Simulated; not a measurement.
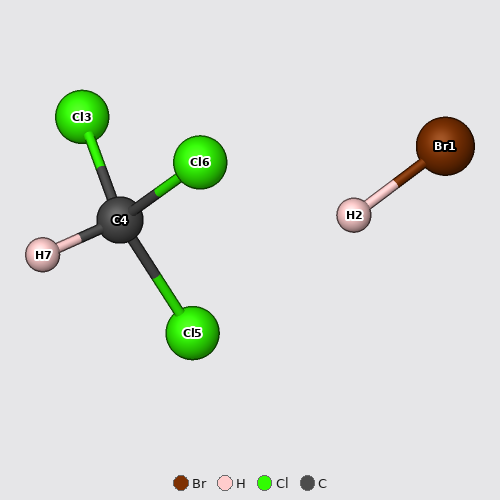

The system is the pair BrH···CHCl₃; the picture shows the reference structure. 
- The turn is about an axis along (0.99, −0.06, −0.12) in the frame of the relaxed pair, normal to the line between the partners.
- Coordinates scanned: (1) distance Cl5···Br1; (2) turn of Br1, H2 about its own atom Br1.
- Grid: 9 × 8 points.
- Points are written as (first, second).
- Energies: kJ/mol, counted from the two partners far apart, frozen as in the relaxed pair, each in its own basis (no counterpoise correction).
- These are results of RKS PBE0-D4/def2-SVPD, not measurements.

Its coordinates:

```xyz
7

Br   -0.4290   -0.3499   -3.2342
H    -0.2312    0.3390   -1.9977
Cl    1.4936   -1.0083    0.6725
C     0.1462    0.0217    1.1482
Cl    0.1146    1.5102    0.1813
Cl   -1.3912   -0.8311    1.0395
H     0.2970    0.3184    2.1902
```

Range: distance Cl5···Br1 from 3.299 to 4.699 Å; turn of Br1, H2 about its own atom Br1 from −180 to 135°.

Question: What will the energy surface look like?

Answer: The lowest grid point is at (4.024 Å, 0°), −12.8 kJ/mol from the two partners far apart, frozen as in the relaxed pair, each in its own basis (no counterpoise correction). Some other grid points that lie below all their computed neighbours, which need not make them true minima: (3.653 Å, −180°) (4.2 kJ/mol higher). The highest grid point, (3.299 Å, 0°), lies 22.7 kJ/mol above the lowest.

| second ↓, first → | 3.299 | 3.375 | 3.500 | 3.653 | 3.829 | 4.024 | 4.234 | 4.460 | 4.699 |
| --- | --- | --- | --- | --- | --- | --- | --- | --- | --- |
| 135 | −1.0 | −2.8 | −4.7 | −5.9 | −6.2 | −6.0 | −5.5 | −4.7 | −3.9 |
| 90 | 2.2 | −0.5 | −3.6 | −5.6 | −6.5 | −6.6 | −6.1 | −5.3 | −4.4 |
| 45 | 7.6 | 2.7 | −2.9 | −6.8 | −8.8 | −9.5 | −9.2 | −8.5 | −7.4 |
| 0 | 9.8 | 2.6 | −5.4 | −10.5 | −12.8 | −12.8 | −11.6 | −9.9 | −8.3 |
| −45 | 5.1 | 1.5 | −2.5 | −5.2 | −6.6 | −6.9 | −6.5 | −5.8 | −4.9 |
| −90 | 3.8 | 1.1 | −1.9 | −4.0 | −5.0 | −5.2 | −5.0 | −4.4 | −3.7 |
| −135 | −0.8 | −2.8 | −5.0 | −6.4 | −6.9 | −6.7 | −6.1 | −5.3 | −4.3 |
| −180 | −6.8 | −7.7 | −8.4 | −8.6 | −8.3 | −7.6 | −6.7 | −5.7 | −4.6 |

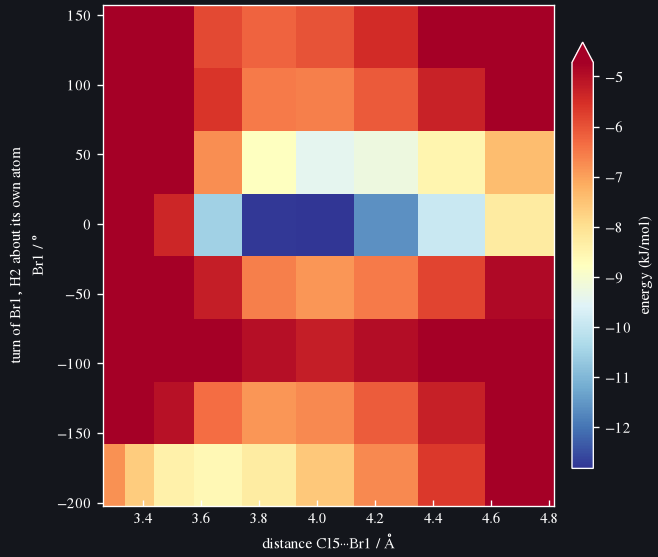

Drawn: one coloured cell a grid point, one colour for all values above the top of the scale.

The whole map (72 points run) took 32 min on 1 thread of Arm Neoverse N1 (shared host).
